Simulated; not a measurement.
# S on the N site in BN: how the atoms around it move

S on the N site in BN, a crystal with space group P6₃mc: charge state −1, in a supercell of 128 atoms. The atoms were relaxed with PBEsol.

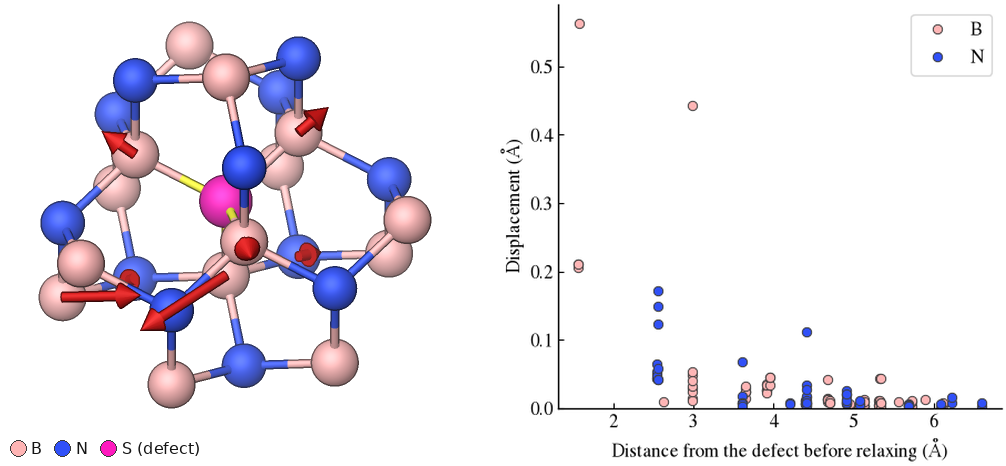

Left: the surroundings of the defect before relaxing, with arrows 3 times as long as the displacements. Right: how far each other atom moves.

The nearest neighbours of the S atom are four B. Their distance from it grows from 1.56 to 1.76 Å on average. They don't all do so alike: afterwards they lie between 1.68 and 1.79 Å away. Most of their motion is sideways. The largest displacement of another atom is 0.56 Å; beyond 4.9 Å, half the shortest distance between a defect and its periodic image, no atom moves by more than 0.05 Å.

Run time: 2.7 min on 4 threads of Arm Neoverse V2, shared host (relaxation of atoms, PBEsol, B64SN63, 128 atoms, charge -1, k-mesh 1×1×1, cutoff 420 eV).
